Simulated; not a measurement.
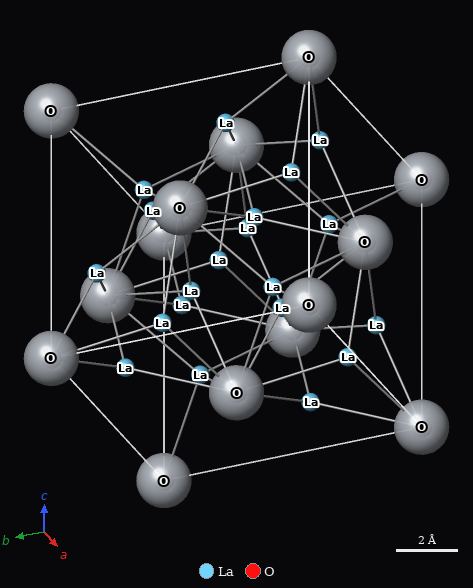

Figure. La$_{5}$O. Isosurface of the electron localisation function at 0.7 (grey), seen at an oblique angle. Only the valence region is drawn (cores and ρ < 0.01 e/Å³ removed). Sticks mark near contacts.

Space group F-43m; a structure generated by program, which may or may not match a known phase; computed without spin polarisation.

Method: DFT PBE, scalar-relativistic, plane waves, PAW.

Core electrons are frozen (PAW), and the valence fields are smoothed inside the atomic spheres.

Describe the localisation domains.

The surface consists of four regions wrapped around O (the valence shell of each), counted in one cell of 24 atoms. Any copies at cell faces, edges or corners count once.

Values along some short contacts:
La–O (3.84 Å): the ELF is about 0.05 at the midpoint: no localised pair shows between them. La–O (4.00 Å): the ELF is about 0.05 at the midpoint: no shared electron pair shows on this line.

The PBE cell relaxation behind this (6 atoms in its input) needed 3.2 min on one thread of Intel Xeon at 2.5 GHz (Skylake/Cascade Lake), with a peak memory of 0.53 GiB. The host was shared, so the time is rough. The program was a development build.
